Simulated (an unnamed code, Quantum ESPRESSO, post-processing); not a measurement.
# B chain with one bond drawn out by 0.3 Å: ballistic transmission, part 4 of 4

Wanted: the transmission near the Fermi level and the conductance of this junction: B chain with one bond drawn out by 0.3 Å.

Quantum ESPRESSO 7.5; plane-wave DFT, PBE, GBRV ultrasoft pseudopotentials; cross-check by the unnamed code with PAW datasets.

So far. Step 3 (The open system): At no point does T exceed the number of channels. Step 5 (The open system, with ikind = 2): The message: “init_orbitals (1): Too big atomic spheres”. ikind = 2 asks for a second, right-hand lead, for which no boundary (bdr) or run was given; ikind = 1 fits one lead on both sides.

### Step 6. Cross-check with the unnamed code

A second code with its own PAW datasets, on the same atoms.

Level of this step: plane-wave DFT, PBE, unnamed-code PAW (unnamed code).

The input, input.yaml:

```yaml
crystal:
  lattice:
    - [7.5, 0.0, 0.0]
    - [0.0, 7.5, 0.0]
    - [0.0, 0.0, 18.9]
  atoms:
    - { symbol: B, position: [0.5, 0.5, 0.0] }
    - { symbol: B, position: [0.5, 0.5, 0.082010582] }
    - { symbol: B, position: [0.5, 0.5, 0.164021164] }
    - { symbol: B, position: [0.5, 0.5, 0.246031746] }
    - { symbol: B, position: [0.5, 0.5, 0.328042328] }
    - { symbol: B, position: [0.5, 0.5, 0.4100529101] }
    - { symbol: B, position: [0.5, 0.5, 0.5079365079] }
    - { symbol: B, position: [0.5, 0.5, 0.5899470899] }
    - { symbol: B, position: [0.5, 0.5, 0.671957672] }
    - { symbol: B, position: [0.5, 0.5, 0.753968254] }
    - { symbol: B, position: [0.5, 0.5, 0.835978836] }
    - { symbol: B, position: [0.5, 0.5, 0.917989418] }
kpoints:
  mp_grid: { grid: [1, 1, 4] }
hamiltonian:
  xc: pbe
scf:
  occupations: { method: fermi_dirac, width: 0.1 }
  convergence: { dr2_threshold: 1.0e-08 }
output:
  transmission:
    leads: [[0, 1]]
    e_range: [-2.0, 2.0]
    de: 0.05
    kmesh: [1, 1]
    reduced_basis: true
  write_potential: true
  write_density: true
  volumetric_format: npy
  elf: true
```

On the command line:

```sh
$ dft run input.yaml --threads 2 --pin off --max-ram 4096MiB --backend cpu --events-out ev --progress --plain --runs-dir out
```

Numbers of over 12 decimals in the logs are rounded to 6 here.

What it wrote:

```text
Engine: dft, aarch64-unknown-linux-gnu
Pseudopotentials: kind: paw
Pseudopotential: B, paw, valence charge 3, recommended cutoff 420 eV (normal), B.paw
Functional definition: PBE
  parameter kappa = 0.804
  parameter beta = 0.066725
  exchange = pbe_x(kappa = kappa, mu = beta*pi^2/3)
  correlation = pbe_c(beta = beta)
Crystal: 12 atoms, lattice volume = 1063.125 Å³
Basis set: ecut = 420 eV, 20823 PW (Γ)
Bands: 30, of which v1, the nominal top of the filled ones, is band 18 counted from 1 (17 counted from 0)
Symmetry: 16 space group operations
Space group: P4/mmm (ITA 123), of the structure as read, at distance tolerance 1.0e-4 Å
k-points: 3 of 4
Non-local potential: B, projectors of the file, l = 0: 2, l = 1: 2, l = 2: 1
PAW form: soft (Blöchl's): semilocal exchange-correlation on the pseudo side does not see the compensation charge
PAW one-centre angular grid: B, 110 points (default); XC on 64 Gauss nodes
Initial density: superposition of atomic densities (neutral atoms: chi_scale 0, normalization atom), corrected by the library's trained network
Initial wavefunctions: pseudopotential atomic-orbital guess
Functional: x = pbe(κ = 0.804, μ = 0.219515), c = pbe(β = 0.066725)
SCF iter   1: F=—  HF=-1850.123643 eV  |F-HF|=—  |Δ(HF+E_count)|=         —  Δρ=3.45e-3  dr2=2.17e-1  ethr=1.77e-3  ⟨swp⟩=17.0  Hψ=613  notcnv=0  defer=2
preconditioner: auto → LDOS  [metal: Δε(μ)=0.149 eV  Ē_g=6.808 eV  σ=0.100 eV  W_gap=0.36  n_scr=64 (ndim 8)  ℏωp=6.8 eV  f_vac=0.667  D(μ)=6.34/eV (n_scr^D=18)  β→1.0]
SCF iter   2: F=—  HF=-1850.136560 eV  |F-HF|=—  |Δ(HF+E_count)|=   1.29e-2  Δρ=1.47e-3  dr2=7.98e-2  ethr=6.03e-4  ⟨swp⟩=3.3  Hψ=197  notcnv=0  defer=3
SCF iter   3: F=—  HF=-1850.129124 eV  |F-HF|=—  |Δ(HF+E_count)|=   7.44e-3  Δρ=2.77e-4  dr2=2.98e-3  ethr=2.22e-4  ⟨swp⟩=2.3  Hψ=127  notcnv=0  defer=3
SCF iter   4: F=—  HF=-1850.129087 eV  |F-HF|=—  |Δ(HF+E_count)|=   3.70e-5  Δρ=5.64e-5  dr2=6.43e-5  ethr=8.27e-6  ⟨swp⟩=2.0  Hψ=120  notcnv=0  defer=3
SCF iter   5: F=—  HF=-1850.129117 eV  |F-HF|=—  |Δ(HF+E_count)|=   3.04e-5  Δρ=1.31e-5  dr2=3.19e-6  ethr=1.79e-7  ⟨swp⟩=2.7  Hψ=149  notcnv=0  defer=3
SCF iter   6: F=—  HF=-1850.129020 eV  |F-HF|=—  |Δ(HF+E_count)|=   9.68e-5  Δρ=2.48e-6  dr2=1.37e-7  ethr=8.86e-9  ⟨swp⟩=2.3  Hψ=151  notcnv=0  defer=3
SCF iter   7: F=-1850.129020 eV  HF=-1850.129020 eV  |F-HF|=6.93e-10  |Δ(HF+E_count)|=   4.19e-8  Δρ=5.05e-7  dr2=5.07e-9  ethr=2.78e-11  ⟨swp⟩=13.7  Hψ=372  notcnv=0
SCF 1 converged in 7 iterations: F = -1850.129020 eV  dr2 = 5.07e-9
  greatest PAW one-centre occupation: 0.598 electrons in one spin orbital (limit 2), on the B atom at site 9 (counted from 0), in its partial waves of l = 0
transmission: 24 of 144 steps passed
transmission: 48 of 144 steps passed
[...]
transmission: 144 of 144 steps passed
WARN: The output density's exchange-correlation potential varies sharply where the density is thin. Do not read a vacuum level from v_tot or v_xc, or from such a field of the output density. On a cell that repeats whose density bears no net charge and no dipole along the vacuum's axis use v_es (v_loc + v_h of the components); under efield.dipole_correction with no amplitude use v_es + v_field, which holds any externa [...]
SCF converged after 7 iterations
Free energy (F): -1850.129020 eV
Harris-Foulkes:  -1850.129020 eV  (|F-HF|=6.93e-10)
Internal energy: -1849.903754 eV  (E = F + TS)
E sigma→0 (E₀):  -1850.016387 eV
Entropy (-TS):   -0.225266 eV (-18.772 meV/atom)
Fermi energy:    -4.497631 eV
--- Per-component energies (eV) ---
  E_band       = -303.798959
  E_kinetic    = 518.636606
  E_local      = -2199.617854  (includes V_loc(G=0)·N_el)
  E_nonlocal   = 161.526446
  E_hartree    = 831.183796
  E_xc         = -353.632324
  E_vxc        = -413.381889  (∫ρ·V_xc dr)
  E_paw        = -944.198063  (= ΣΔE_a)
  E_vpaw       = -33.331436  (= ΣTr[D̂ρ^β])
  E_aug_tail   = -0.000030  (compensation charges beyond the density's cutoff)
  E_ewald      = 136.197670
  E_smearing   = -0.225266  (= −TS)
  E_closure    = 0.000000  (closes the sum)
  Σ components = -1850.129020   (vs F -1850.129020, Δ=0.00e0)
--- Band table (eV) ---
  k-point 0: bands = [... 14 lower, -5.0505, -5.0505, -4.9618, -4.9618, -3.8990, -3.8990, -3.7157, -3.7157, ... 8 higher]
  k-point 1: bands = [... 14 lower, -5.1827, -5.1827, -4.7793, -4.7793, -4.1863, -4.1863, -3.3844, -3.3844, ... 8 higher]
  k-point 2: bands = [... 14 lower, -5.2764, -5.2764, -4.5493, -4.5493, -4.4634, -4.4634, -3.0315, -3.0315, ... 8 higher]
--- Transmission ---
  basis      : 497 plane waves across, 24 finite elements along
  points     : 1, standing for a mesh of 1 x 1
  energies   : 81 from -2.000000 to 2.000000 eV about the Fermi level, 0.050000 eV apart; the leads are filled to 0.000000 eV, and channels, transmission and decay are at 0.000000 eV
  crystal 0  : B1, at the sites [0, 1], period 1.5500 Å, over 18.60 Å; its Hamiltonian steps by up to 42.2 meV: too much for a lead, lay more layers or, if its atoms are ordered, name the step of that order
    offset         : up to 0.0000 Å between an atom of the period and one for which it stands
    channels       : 2.000000e0 a spin
    conductance    : none, the energies end too early or step too widely for 300 K: set another output.transmission.e_range or a lower de, or, where they end at an eighth of basis.ecutwfc, a higher one
  junction   : crystal 0 to crystal 0, -0.20 to 17.15 Å
    transmission   : 1.897536e0 a spin
    error estimate : 8.931481e-5 a spin from the reduction of the transverse basis, at the most 7.748361e-4 at -0.900000 eV
    conductance    : none, the energies end too early or step too widely for 300 K: set another output.transmission.e_range or a lower de, or, where they end at an eighth of basis.ecutwfc, a higher one
```

Wall time 32 s (2 threads of Arm Neoverse N1, shared host); peak memory 0.94 GiB.

This step gave:

* free energy: -1850.1290 eV
* energy at zero smearing: -1850.0164 eV
* smearing term TS: 0.2253 eV
* Fermi energy: -4.498 eV
* symmetry operations: 16
* transmission at the Fermi level, one spin: 1.898
* step of the lead's Hamiltonian over a period: 42.2 meV

Per spin. Transmission against energy, zero at the Fermi level:

```
energy (eV)  transmission
    -2.0000             0
    -1.7500             0
    -1.5000             0
    -1.2500             0
    -1.0000             0
    -0.9000          1.75
    -0.7500          1.50
    -0.5000          1.78
    -0.2500          1.90
    -0.1500          1.91
     0.0000          1.90
     0.2500          1.85
     0.5000          1.79
     0.7500          1.74
     1.0000          1.72
     1.2500          1.71
     1.5000          1.71
     1.7500          1.71
     2.0000          1.72
```

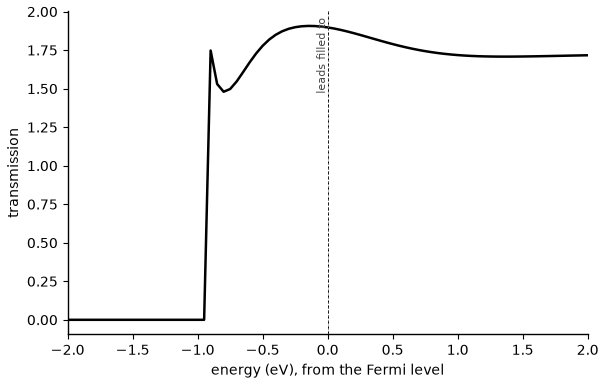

Transmission, plotted against energy.

Per spin. Open channels against energy, zero at the Fermi level:

```
energy (eV)  open channels
    -1.0000              0
    -0.7500              2
    -0.5000              2
    -0.2500              2
     0.0000              2
     0.2500              2
     0.5000              2
     0.7500              2
     1.0000              2
     1.2500              2
     1.5000              2
     1.7500              2
     2.0000              2
```

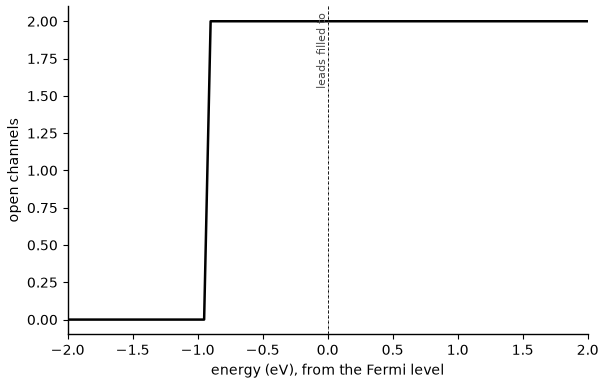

Open channels, plotted against energy.

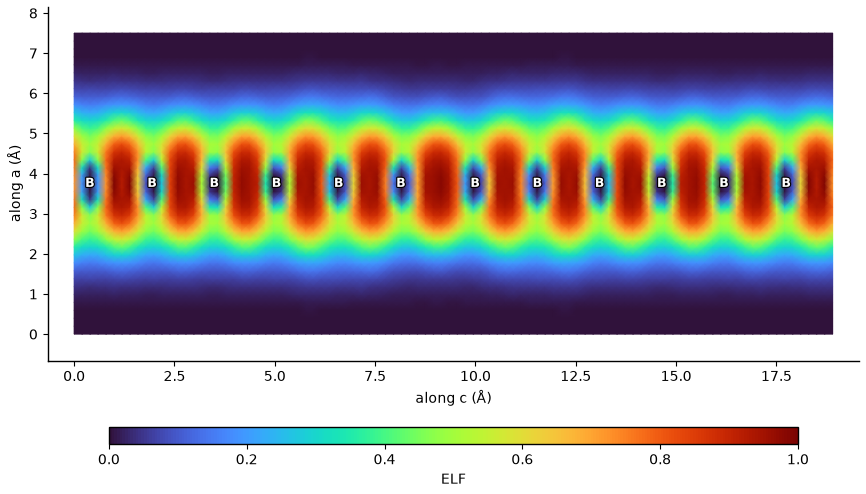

ELF in the ca plane at fractional y = 0.500, with atoms of B within 0.2 Å of it. It is the smooth field of the valence electrons, not physical close to the nuclei.

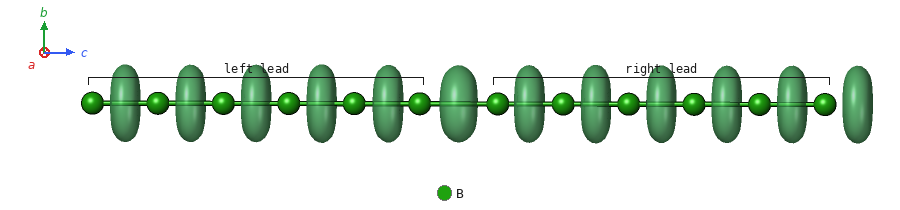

Surface of ELF = 0.85.

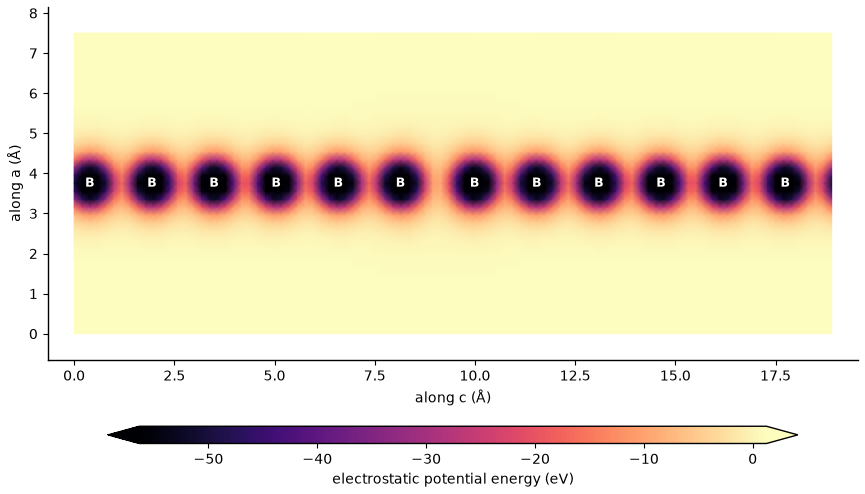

Electrostatic potential energy in the ca plane at fractional y = 0.500, with atoms of B within 0.2 Å of it. With pseudopotentials it is smooth inside the atoms' cores, unlike the true potential.

The unnamed code finds T = 1.90 against pwcond's 1.91.

### Step 7. All levels side by side

All levels:

```
                   step  T at the Fermi level (per spin)  conductance (G0)  r.m.s. T(E) from the first  CPU time of the step (s)  peak memory (GiB)
                unnamed                            1.898                 -                           0                     62.89              0.944
                 pwcond                             1.91              1.91                      0.2792                         -                  -
pwcond, changed setting                             1.91              1.91                      0.2793                         -                  -
```

Per spin. Transmission against energy, zero at the Fermi level:

```
energy (eV)  unnamed  pwcond  pwcond, changed setting
      -2.00       0       0                        0
      -1.80       0       0                        0
      -1.50       0       0                        0
      -1.30       0       0                        0
      -1.10       0       0                        0
      -0.90    1.75       0                        0
      -0.80    1.48    1.16                     1.16
      -0.60    1.67    1.67                     1.67
      -0.40    1.85    1.77                     1.77
      -0.10    1.91    1.89                     1.89
       0.00    1.90    1.91                     1.91
       0.10    1.88    1.92                     1.92
       0.40    1.81    1.88                     1.88
       0.60    1.77    1.82                     1.82
       0.80    1.74    1.78                     1.78
       1.10    1.71    1.72                     1.72
       1.30    1.71    1.71                     1.71
       1.50    1.71    1.71                     1.71
       1.80    1.71    1.71                     1.71
       2.00    1.72    1.72                     1.72
```

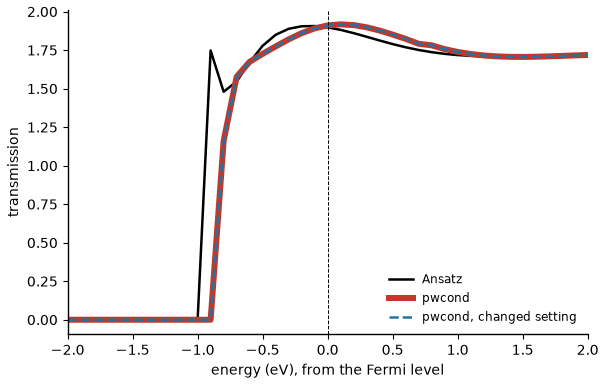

Transmission, plotted against energy.

### Step 8. The arithmetic

G = 1.91 × 77.48 µS = 148 µS a cell, a resistance of 6.76 kΩ.

### Step 9. Outcome

```json
{
  "conductance from T at the Fermi level, a cell (G₀ = 2e²/h)": "1.91 G₀",
  "lead channels per spin": "2.00",
  "the same conductance by the unnamed code": "1.90 G₀"
}
```

**Reading.** The junction conducts 1.91 G₀ a cell at the Fermi level (PBE, GBRV ultrasoft). At the Fermi level the junction passes 96 % of what the leads offer, nearly all. At the Fermi level pwcond and the unnamed code differ by 0.67 %, a close match. Away from the Fermi level the two curves part, by 0.28 in r.m.s. The unnamed code finds a step of 42 meV across the lead's period inside the junction cell: the lead is too short to be bulk-like, which bears on both codes. Over -2 to 2 eV, T lies between 0 and 1.9 per spin. The geometry is as built, not relaxed, and the leads are short.

[Logs are printed without paths, hosts, clocks, repeated set-up lines and the standing remarks that a program may print on its own settings, such as how far it seeks lower states.]

[Hosts, paths, dates, database ids (printed as entryN), source tags and the programs' standing remarks are cut or masked in the printed files.]

[Maps of the electrostatic potential energy from the unnamed code leave out the sawtooth potential of an applied field or a dipole correction, so their vacuum need not be flat; planar profiles and work functions include it.]
